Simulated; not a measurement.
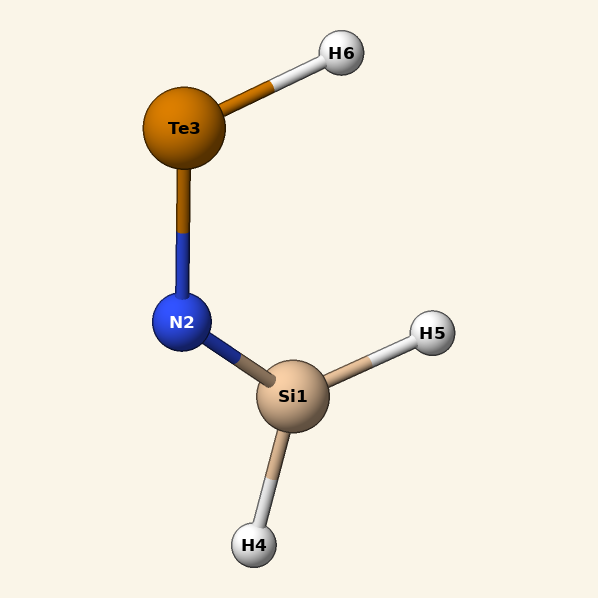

The geometry was computed by an optimisation with PBE-D4/def2-SVP. No frequency run is at hand to confirm it as a minimum.

Estimate the angles N2–Si1–H4, N2–Si1–H5, H4–Si1–H5, Si1–N2–Te3, N2–Te3–H6.

```csv
angle,degrees
N2–Si1–H4,117.2
N2–Si1–H5,127.6
H4–Si1–H5,115.2
Si1–N2–Te3,132.7
N2–Te3–H6,101.1
```

Run time: the calculation behind this (6 atoms in its input) took 10 s of wall time on 2 threads of Arm Neoverse V2. The host was shared with other jobs. The program was a development build.
